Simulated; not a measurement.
# Pd2Br: one candidate structure, part 2 of 3

Where does Pd2Br go from the start given, CaCl2 type (Pnnm, No. 58)?

DFT PBE, scalar-relativistic, plane waves, PAW.

### Step 4. Rough relaxation on the coarse mesh

Contents of input.yaml:

```yaml
crystal:
  lattice:
    - [3.785411749, 0.0, 0.0]
    - [0.0, 8.5062844697, 0.0]
    - [0.0, 0.0, 3.6456089906]
  atoms:
    - { symbol: Pd, position: [0.2772840207, 0.7940319525, 0.5] }
    - { symbol: Pd, position: [0.7772840207, 0.7059680475, 0.0] }
    - { symbol: Pd, position: [0.7227159793, 0.2059680475, 0.5] }
    - { symbol: Pd, position: [0.2227159793, 0.2940319525, 0.0] }
    - { symbol: Br, position: [0.5, 0.5, 0.5] }
    - { symbol: Br, position: [0.0, 0.0, 0.0] }
basis:
  ecutwfc: 420
kpoints:
  mp_grid: { grid: [4, 2, 6] }
hamiltonian:
  xc: pbe
scf:
  occupations: { method: gaussian, width: 0.1 }
  lower_state_search: "off"
output:
  forces: true
  stress: true
  eigenvalues: true
relax:
  adjacent_minimum: "off"
  f_tol: 0.04
  max_steps: 70
  cell: { stress_tol: 0.4 }
```

Run with:

```console
dft run input.yaml --threads 1 --pin off --max-ram 2560MiB --backend cpu --events-out ev --progress --plain --runs-dir out
```

Output:

```text
Warning: RAYON_NUM_THREADS=1 ignored (pool sized by the plan → 1); use --threads N
Engine: dft, x86_64-unknown-linux-gnu
Pseudopotentials: kind: paw
Pseudopotential: Pd, paw, valence charge 18, recommended cutoff 420 eV (normal), Pd.paw
Pseudopotential: Br, paw, valence charge 7, recommended cutoff 420 eV (normal), Br.paw
Functional definition: PBE
  parameter kappa = 0.804
  parameter beta = 0.06672455060314922
  exchange = pbe_x(kappa = kappa, mu = beta*pi^2/3)
  correlation = pbe_c(beta = beta)
Crystal: 6 atoms, lattice volume = 117.388 Å³
Basis set: ecut = 420 eV, 2289 PW (Γ), exchange–correlation on 54×120×50 points (8 copies of the dense FFT grid, shifted against one another)
Bands: 52, of which v1, the nominal top of the filled ones, is band 43 counted from 1 (42 counted from 0)
Symmetry: 8 space group operations
Space group: Pnnm (ITA 58), of the structure as read, at distance tolerance 4.9e-5 Å
k-points: 24 of 48
Non-local potential: Pd, projectors of the file, l = 0: 2, l = 1: 2, l = 2: 2, l = 3: 1
Non-local potential: Br, projectors of the file, l = 0: 2, l = 1: 2, l = 2: 2
PAW form: soft (Blöchl's): semilocal exchange-correlation on the pseudo side does not see the compensation charge
PAW one-centre angular grid: Pd, 590 points (default); XC on 64 Gauss nodes
PAW one-centre angular grid: Br, 110 points (default); XC on 64 Gauss nodes
Initial density: superposition of atomic densities (neutral atoms: chi_scale 0, normalization atom), corrected by the library's trained network
Initial wavefunctions: pseudopotential atomic-orbital guess
Functional: x = pbe(κ = 0.804, μ = 0.2195149727645171), c = pbe(β = 0.06672455060314922)
SCF iter   1: F=—  HF=-33456.471633 eV  |F-HF|=—  |Δ(HF+E_count)|=         —  Δρ=3.82e-3  dr2=5.46e-3  ethr=1.77e-3  ⟨swp⟩=6.8  Hψ=5009  notcnv=0  defer=14
preconditioner: auto → Kerker (q_TF=auto, 2.590 Å⁻¹)  [metal: Δε(μ)=0.076 eV  Ē_g=8.046 eV  σ=0.100 eV  W_gap=0.39  n_scr=38 (ndim 8)  ℏωp=25.2 eV  f_vac=0.000  D(μ)=4.98/eV (n_scr^D=42)]
SCF iter   2: F=—  HF=-33456.473862 eV  |F-HF|=—  |Δ(HF+E_count)|=   2.23e-3  Δρ=2.05e-3  dr2=2.02e-3  ethr=6.35e-6  ⟨swp⟩=3.1  Hψ=2419  notcnv=0  defer=22
SCF iter   3: F=—  HF=-33456.474649 eV  |F-HF|=—  |Δ(HF+E_count)|=   7.87e-4  Δρ=3.67e-4  dr2=1.81e-4  ethr=2.35e-6  ⟨swp⟩=2.6  Hψ=2038  notcnv=0  defer=22
SCF iter   4: F=—  HF=-33456.474648 eV  |F-HF|=—  |Δ(HF+E_count)|=   2.42e-7  Δρ=1.43e-4  dr2=4.80e-5  ethr=2.10e-7  ⟨swp⟩=2.5  Hψ=1978  notcnv=0  defer=22
SCF iter   5: F=—  HF=-33456.474615 eV  |F-HF|=—  |Δ(HF+E_count)|=   3.29e-5  Δρ=5.67e-5  dr2=6.53e-6  ethr=5.59e-8  ⟨swp⟩=2.5  Hψ=1756  notcnv=0  defer=22
SCF iter   6: F=—  HF=-33456.474616 eV  |F-HF|=—  |Δ(HF+E_count)|=   8.40e-7  Δρ=2.42e-5  dr2=9.58e-7  ethr=7.59e-9  ⟨swp⟩=2.1  Hψ=1738  notcnv=0  defer=22
SCF iter   7: F=-33456.474616 eV  HF=-33456.474616 eV  |F-HF|=9.17e-9  |Δ(HF+E_count)|=   5.21e-8  Δρ=5.83e-6  dr2=4.46e-8  ethr=1.16e-10  ⟨swp⟩=9.4  Hψ=5899  notcnv=0
SCF 1 converged in 7 iterations: F = -33456.474616 eV  dr2 = 4.46e-8
relax step   1: F+E_penalty+E_count = -33456.47461636 eV  Δ(F+E_penalty+E_count) = +0.000e0 eV  max|allowed force component| = 1.179e-1 eV/Å  Δτ_max = 0.0000 Å  P = -0.111 GPa  Ω = 117.388 Å³  (7 SCF iters, dr2 threshold 1.00e-7 eV, accepted)
Crystal: 6 atoms, lattice volume = 117.754 Å³
Basis set: ecut = 420 eV, 2293 PW (Γ), exchange–correlation on 54×120×50 points (8 copies of the dense FFT grid, shifted against one another)
Initial density: handed on by an earlier stage of this run
Initial wavefunctions: those handed on with the density
iter 1 solved again at ethr=5.70e-6 eV; its pass at ethr=3.10e-3 eV (dr2=4.90e-3 eV) is discarded
SCF iter   1: F=—  HF=-33456.485148 eV  |F-HF|=—  |Δ(HF+E_count)|=         —  Δρ=3.05e-3  dr2=4.84e-3  ethr=5.70e-6  ⟨swp⟩=1.9  Hψ=5862  notcnv=0
preconditioner: auto → Kerker (q_TF=auto, 2.589 Å⁻¹)  [metal: Δε(μ)=0.066 eV  Ē_g=8.025 eV  σ=0.100 eV  W_gap=0.35  n_scr=38 (ndim 8)  ℏωp=25.1 eV  f_vac=0.000  D(μ)=5.47/eV (n_scr^D=54)]
SCF iter   2: F=—  HF=-33456.484555 eV  |F-HF|=—  |Δ(HF+E_count)|=   5.94e-4  Δρ=1.61e-3  dr2=1.60e-3  ethr=5.63e-6  ⟨swp⟩=1.1  Hψ=1252  notcnv=0
SCF iter   3: F=—  HF=-33456.484302 eV  |F-HF|=—  |Δ(HF+E_count)|=   2.53e-4  Δρ=1.79e-4  dr2=3.38e-5  ethr=1.86e-6  ⟨swp⟩=2.2  Hψ=1813  notcnv=0
SCF iter   4: F=—  HF=-33456.484241 eV  |F-HF|=—  |Δ(HF+E_count)|=   6.07e-5  Δρ=5.24e-5  dr2=4.42e-6  ethr=3.93e-8  ⟨swp⟩=2.3  Hψ=2005  notcnv=0
SCF iter   5: F=—  HF=-33456.484241 eV  |F-HF|=—  |Δ(HF+E_count)|=   7.55e-8  Δρ=2.25e-5  dr2=9.32e-7  ethr=5.14e-9  ⟨swp⟩=2.5  Hψ=1967  notcnv=0
SCF iter   6: F=-33456.484241 eV  HF=-33456.484241 eV  |F-HF|=2.65e-8  |Δ(HF+E_count)|=   4.91e-8  Δρ=9.17e-6  dr2=9.29e-8  ethr=6.98e-10  ⟨swp⟩=5.9  Hψ=4770  notcnv=0
SCF 2 converged in 6 iterations: F = -33456.484241 eV  dr2 = 9.29e-8
relax step   2: F+E_penalty+E_count = -33456.48424091 eV  Δ(F+E_penalty+E_count) = -9.625e-3 eV  max|allowed force component| = 9.042e-2 eV/Å  Δτ_max = 0.0225 Å  P = +0.111 GPa  Ω = 117.754 Å³  energy of the carried Pulay correction = -9.224e-5 eV  (6 SCF iters, dr2 threshold 6.00e-7 eV, accepted)
Crystal: 6 atoms, lattice volume = 123.463 Å³
Basis set: ecut = 420 eV, 2403 PW (Γ), exchange–correlation on 54×120×50 points (8 copies of the dense FFT grid, shifted against one another)
iter 1 solved again at ethr=2.01e-4 eV; its pass at ethr=3.10e-3 eV (dr2=1.73e-1 eV) is discarded
SCF iter   1: F=—  HF=-33456.458557 eV  |F-HF|=—  |Δ(HF+E_count)|=         —  Δρ=2.21e-2  dr2=1.73e-1  ethr=2.01e-4  ⟨swp⟩=1.8  Hψ=6504  notcnv=0
preconditioner: auto → LDOS  [metal: Δε(μ)=0.025 eV  Ē_g=7.914 eV  σ=0.100 eV  W_gap=0.14  n_scr=38 (ndim 8)  ℏωp=24.6 eV  f_vac=0.019  D(μ)=5.16/eV (n_scr^D=42)  β→1.0]
SCF iter   2: F=—  HF=-33456.443038 eV  |F-HF|=—  |Δ(HF+E_count)|=   1.55e-2  Δρ=4.86e-3  dr2=3.05e-2  ethr=2.01e-4  ⟨swp⟩=2.1  Hψ=2104  notcnv=0
SCF iter   3: F=—  HF=-33456.434693 eV  |F-HF|=—  |Δ(HF+E_count)|=   8.34e-3  Δρ=2.24e-3  dr2=7.07e-3  ethr=3.54e-5  ⟨swp⟩=2.9  Hψ=2205  notcnv=0
SCF iter   4: F=—  HF=-33456.432323 eV  |F-HF|=—  |Δ(HF+E_count)|=   2.37e-3  Δρ=5.99e-4  dr2=7.96e-4  ethr=8.22e-6  ⟨swp⟩=2.0  Hψ=1821  notcnv=0
SCF iter   5: F=—  HF=-33456.432128 eV  |F-HF|=—  |Δ(HF+E_count)|=   1.95e-4  Δρ=2.69e-4  dr2=9.81e-5  ethr=9.25e-7  ⟨swp⟩=2.0  Hψ=1799  notcnv=0
SCF iter   6: F=—  HF=-33456.432104 eV  |F-HF|=—  |Δ(HF+E_count)|=   2.41e-5  Δρ=7.20e-5  dr2=6.60e-6  ethr=1.14e-7  ⟨swp⟩=2.0  Hψ=1899  notcnv=0
SCF iter   7: F=-33456.432102 eV  HF=-33456.432102 eV  |F-HF|=4.97e-8  |Δ(HF+E_count)|=   1.29e-6  Δρ=1.09e-5  dr2=1.34e-7  ethr=5.94e-10  ⟨swp⟩=6.6  Hψ=5705  notcnv=0
SCF 3 converged in 7 iterations: F = -33456.432102 eV  dr2 = 1.34e-7
relax step   3: F+E_penalty+E_count = -33456.43210233 eV  Δ(F+E_penalty+E_count) = +5.214e-2 eV  max|allowed force component| = 2.732e-1 eV/Å  Δτ_max = 0.1427 Å  P = -0.785 GPa  Ω = 123.463 Å³  energy of the carried Pulay correction = -1.495e-3 eV  (7 SCF iters, dr2 threshold 5.11e-7 eV, rejected (line search))
[... 14 lines left out ...]
relax step   4: F+E_penalty+E_count = -33456.49663836 eV  Δ(F+E_penalty+E_count) = -1.240e-2 eV  max|allowed force component| = 5.047e-2 eV/Å  Δτ_max = 0.0463 Å  P = +0.020 GPa  Ω = 118.586 Å³  energy of the carried Pulay correction = -3.009e-4 eV  (9 SCF iters, accepted)
[... 10 lines left out ...]
relax step   5: F+E_penalty+E_count = -33456.49764019 eV  Δ(F+E_penalty+E_count) = -1.002e-3 eV  max|allowed force component| = 1.151e-2 eV/Å  Δτ_max = 0.0192 Å  P = +0.364 GPa  Ω = 118.151 Å³  energy of the carried Pulay correction = -1.920e-4 eV  (6 SCF iters, dr2 threshold 1.59e-7 eV, accepted)
[... 11 lines left out ...]
relax step   6: F+E_penalty+E_count = -33456.49748023 eV  Δ(F+E_penalty+E_count) = +1.600e-4 eV  max|allowed force component| = 2.295e-2 eV/Å  Δτ_max = 0.0224 Å  P = -0.243 GPa  Ω = 119.600 Å³  energy of the carried Pulay correction = -5.533e-4 eV  (6 SCF iters, dr2 threshold 5.22e-7 eV, accepted)
Initial wavefunctions: pseudopotential atomic-orbital guess (no wavefunctions were taken with the density)
iter 1 solved again at ethr=1.06e-7 eV; its pass at ethr=3.10e-3 eV (dr2=9.09e-5 eV) is discarded
SCF iter   1: F=—  HF=-33456.497640 eV  |F-HF|=—  |Δ(HF+E_count)|=         —  Δρ=1.71e-4  dr2=1.16e-6  ethr=1.06e-7  ⟨swp⟩=4.2  Hψ=8870  notcnv=0
preconditioner: auto → Kerker (q_TF=auto, 2.582 Å⁻¹)  [metal: Δε(μ)=0.022 eV  Ē_g=8.024 eV  σ=0.100 eV  W_gap=0.12  n_scr=38 (ndim 8)  ℏωp=25.0 eV  f_vac=0.005  D(μ)=4.86/eV (n_scr^D=38)]
SCF iter   2: F=—  HF=-33456.497858 eV  |F-HF|=—  |Δ(HF+E_count)|=   2.18e-4  Δρ=8.67e-5  dr2=3.06e-7  ethr=1.34e-9  ⟨swp⟩=2.2  Hψ=2031  notcnv=0
SCF iter   3: F=—  HF=-33456.497938 eV  |F-HF|=—  |Δ(HF+E_count)|=   7.95e-5  Δρ=2.74e-6  dr2=6.71e-9  ethr=3.55e-10  ⟨swp⟩=2.0  Hψ=1793  notcnv=0
iter 4 did not close the SCF: its close was put off for the readings that it lacked (scf_convergence_deferred on its scf_iter line)
SCF iter   4: F=-33456.497938 eV  HF=-33456.497938 eV  |F-HF|=1.11e-9  |Δ(HF+E_count)|=   2.89e-8  Δρ=8.77e-7  dr2=1.49e-9  ethr=7.80e-12  ⟨swp⟩=2.3  Hψ=1942  notcnv=0
iter 5 did not close the SCF: its close was put off for the readings that it lacked (scf_convergence_deferred on its scf_iter line)
SCF iter   5: F=-33456.497938 eV  HF=-33456.497938 eV  |F-HF|=7.28e-11  |Δ(HF+E_count)|=   1.26e-9  Δρ=2.44e-7  dr2=1.15e-10  ethr=1.73e-12  ⟨swp⟩=2.0  Hψ=1752  notcnv=0
SCF iter   6: F=-33456.497938 eV  HF=-33456.497938 eV  |F-HF|=7.28e-12  |Δ(HF+E_count)|=  8.73e-11  Δρ=7.73e-8  dr2=1.21e-11  ethr=1.00e-12  ⟨swp⟩=3.0  Hψ=3497  notcnv=0
SCF 7 converged in 6 iterations: F = -33456.497938 eV  dr2 = 1.21e-11
relax step   7: F+E_penalty+E_count = -33456.49793797 eV  Δ(F+E_penalty+E_count) = -4.577e-4 eV  max|allowed force component| = 2.283e-2 eV/Å  Δτ_max = 0.0000 Å  P = -0.250 GPa  Ω = 119.600 Å³  stress off target by 2.82e-1 GPa  SCF on the basis re-selected at this cell (its energy is not comparable with the rows above)  (6 SCF iters)
basis re-selected at this cell: Δ(F+E_penalty+E_count) = -4.577e-4 eV, ΔP = -0.007 GPa vs the last step (what re-selecting the basis moved, of the pressure what is left beyond the Pulay correction that the steps carried, after the strain that the cell walked since its last selection, with what the two solves' SCF thresholds leave and, on support functions, any second-order correction that the steps lacked; it is no measure of the basis error at this ecutwfc). This SCF's stress stands 2.82e-1 GPa from its target on what of the cell is left free (relax.cell.stress_tol is 4.00e-1 GPa) and its largest allowed force component is 2.28e-2 eV/Å (relax.f_tol is 4.00e-2 eV/Å): within both
SCF converged after 6 iterations
Free energy (F): -33456.497938 eV
Harris-Foulkes:  -33456.497938 eV  (|F-HF|=7.28e-12)
Internal energy: -33456.473624 eV  (E = F + TS)
E sigma→0 (E₀):  -33456.485781 eV
Entropy (-TS):   -0.024314 eV (-4.052 meV/atom)
Fermi energy:    11.998207 eV
--- Per-component energies (eV) ---
  E_band       = -1015.021763
  E_kinetic    = 2323.513359
  E_local      = -10924.746313  (includes V_loc(G=0)·N_el)
  E_nonlocal   = 1017.052665
  E_hartree    = 4482.601174
  E_xc         = -1197.799333
  E_vxc        = -1046.104227  (∫ρ·V_xc dr)
  E_paw        = -19500.800397  (= ΣΔE_a)
  E_vpaw       = -1349.940140  (= ΣTr[D̂ρ^β])
  E_aug_tail   = 0.000823  (compensation charges beyond the density's cutoff)
  E_ewald      = -9656.295602
  E_smearing   = -0.024314  (= −TS)
  E_closure    = -0.000000  (closes the sum)
  Σ components = -33456.497938   (vs F -33456.497938, Δ=0.00e0)
--- Forces (eV/Å), atoms counted from 1 ---
  atom   1  Pd    -0.01005244     0.02283079     0.00000000
  atom   2  Pd    -0.01005244    -0.02283079     0.00000000
  atom   3  Pd     0.01005244    -0.02283079     0.00000000
  atom   4  Pd     0.01005244     0.02283079     0.00000000
  atom   5  Br    -0.00000000     0.00000000     0.00000000
  atom   6  Br     0.00000000     0.00000000     0.00000000
  max |Σ_I F_I| component: 1.04e-17 eV/Å
--- Stress (GPa, compression-positive) ---
       -0.282091       0.000000       0.000000
        0.000000      -0.249052       0.000000
        0.000000       0.000000      -0.217454
  P = ⅓ Tr σ = -0.2495 GPa (-2.495 kbar)
--- Band table (eV; the first three rows and the last of 24) ---
  k-point 0: bands = ["-71.6442", "-71.6442", "-71.5984", "-71.5984", "-37.5662", "-37.5659", "-37.4750", "-37.4749", "-37.4201", "-37.4199", "-37.3487", "-37.3474", "-37.2720", "-37.2720", "-37.2357", "-37.2353", "-4.3014", "-4.1002", "5.0633", "6.4571", "7.3982", "7.5154", "8.0531", "8.1012", "8.3638", "8.5840", "8.7577", "8.8054", "8.9845", "9.4883", "9.4967", "9.8117", "9.9841", "10.3114", "10.6242", "10.6560", "10.7119", "10.7948", "11.2696", "11.6767", "11.7917", "12.0107", "12.2807", "12.4365", "12.5166", "14.3818", "15.9778", "17.5848", "17.7587", "18.3530", "18.9780", "19.6842"]
  k-point 1: bands = ["-71.6411", "-71.6411", "-71.6014", "-71.6014", "-37.5543", "-37.5539", "-37.4655", "-37.4653", "-37.4283", "-37.4281", "-37.3413", "-37.3401", "-37.2890", "-37.2889", "-37.2436", "-37.2431", "-4.2161", "-4.0413", "5.2830", "6.4420", "7.0478", "7.6135", "7.8368", "8.2657", "8.4532", "8.5473", "8.6413", "8.7069", "8.9526", "9.3065", "9.7818", "9.8463", "10.2051", "10.4252", "10.4536", "10.6625", "10.6756", "10.9401", "10.9495", "11.4566", "11.6393", "12.1164", "12.1820", "12.3187", "12.4321", "15.2562", "15.8719", "17.1485", "18.5056", "18.7335", "19.1345", "19.4495"]
  k-point 2: bands = ["-71.6326", "-71.6326", "-71.6097", "-71.6097", "-37.5237", "-37.5233", "-37.4517", "-37.4514", "-37.4356", "-37.4354", "-37.3326", "-37.3324", "-37.3213", "-37.3204", "-37.2654", "-37.2649", "-4.0278", "-3.9262", "5.7710", "6.3516", "6.3637", "6.7287", "8.1374", "8.3847", "8.6367", "8.6922", "8.9620", "9.0826", "9.1200", "9.1206", "9.7999", "9.8734", "10.0545", "10.3441", "10.3661", "10.8275", "10.9461", "11.1433", "11.2338", "11.2348", "11.2740", "11.5951", "11.7640", "12.0921", "12.9358", "15.3661", "15.5312", "16.3988", "17.0260", "19.6493", "20.3709", "20.6916"]
  k-point 23: bands = ["-71.6210", "-71.6210", "-71.6209", "-71.6209", "-37.5546", "-37.5546", "-37.5543", "-37.5543", "-37.3779", "-37.3779", "-37.3774", "-37.3774", "-37.2361", "-37.2361", "-37.2359", "-37.2359", "-3.7422", "-3.7422", "6.2292", "6.2292", "6.4901", "6.4901", "7.0330", "7.0330", "8.9116", "8.9116", "9.0415", "9.0415", "9.8845", "9.8845", "10.2262", "10.2262", "10.5124", "10.5124", "10.5668", "10.5668", "10.7522", "10.7522", "10.7578", "10.7578", "11.2512", "11.2512", "12.1837", "12.1837", "14.9683", "14.9683", "15.1717", "15.1717", "16.0957", "16.0957", "17.9655", "17.9655"]
--- Relaxed structure (6 steps of the walk, 5 accepted, 1 SCFs on fresh bases) ---
  F+E_penalty+E_count = -33456.49793797 eV   max|allowed force component| = 2.283e-2 eV/Å   (the final SCF, on the basis selected at the relaxed cell)
  cell:  # Å, volume = 119.6002 Å³
    - [3.84468019881325, 0.0, 0.0]
    - [0.0, 8.61639780464767, 0.0]
    - [0.0, 0.0, 3.6103221909752996]
  atoms:
    - { symbol: Pd, position: [0.29460800492013023, 0.7856051378712663, 0.49999999999999994] }
    - { symbol: Pd, position: [0.7946080049201301, 0.7143948621287336, 0.0] }
    - { symbol: Pd, position: [0.70539199507987, 0.2143948621287336, 0.49999999999999994] }
    - { symbol: Pd, position: [0.20539199507986994, 0.2856051378712664, 0.0] }
    - { symbol: Br, position: [0.5, 0.5, 0.49999999999999994] }
    - { symbol: Br, position: [4.200766763964712e-19, 1.35956224064378e-19, 0.0] }
```

Wall time 60 s (1 thread of Intel Xeon Platinum 8488C (Sapphire Rapids), shared host); peak memory 0.47 GiB.

The steps of the relaxation:

```
step  energy from step 1 (eV/cell)  largest force component (eV/Å)  pressure (GPa)  volume (Å³)
   1                        0.0000                          0.1179           -0.11       117.39
   2                       -0.0096                          0.0904            0.11       117.75
   3                        0.0425                          0.2732           -0.78       123.46
   4                       -0.0220                          0.0505            0.02       118.59
   5                       -0.0230                          0.0115            0.36       118.15
   6                       -0.0229                          0.0229           -0.24       119.60
   7                       -0.0233                          0.0228           -0.25       119.60
```

Step 1 is the start. Step 7 repeats the geometry before it on a plane-wave basis chosen anew for that cell, so its energy need not be comparable with the rows above. Step 3 was tried and not accepted.

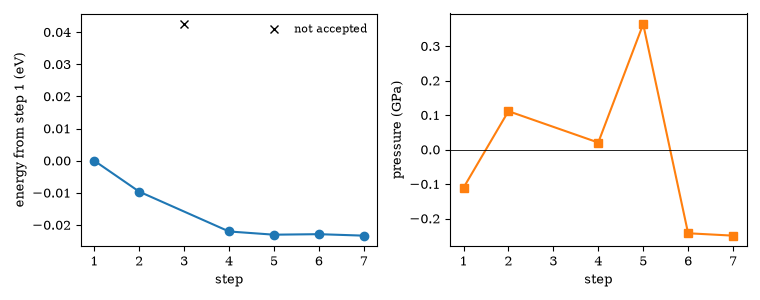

Energy and pressure along the relaxation.

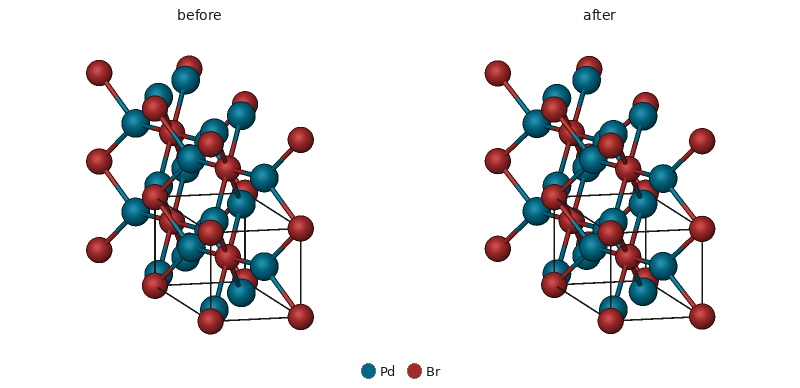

Before and after, at one scale.

|  | before | after | change |
| --- | --- | --- | --- |
| a (Å) | 3.785 | 3.845 | +1.6 % |
| b (Å) | 8.506 | 8.616 | +1.3 % |
| c (Å) | 3.646 | 3.610 | -1.0 % |
| volume (Å³/atom) | 19.56 | 19.93 | +1.9 % |
| shortest distance (Å) | 2.639 | 2.584 | -2.1 % |
| space group (0.01 Å) | Pnnm | Pnnm | same |

The run keeps the 8 symmetry operations of the start, so it could not have lowered the symmetry.

[end of part 2 of 3]
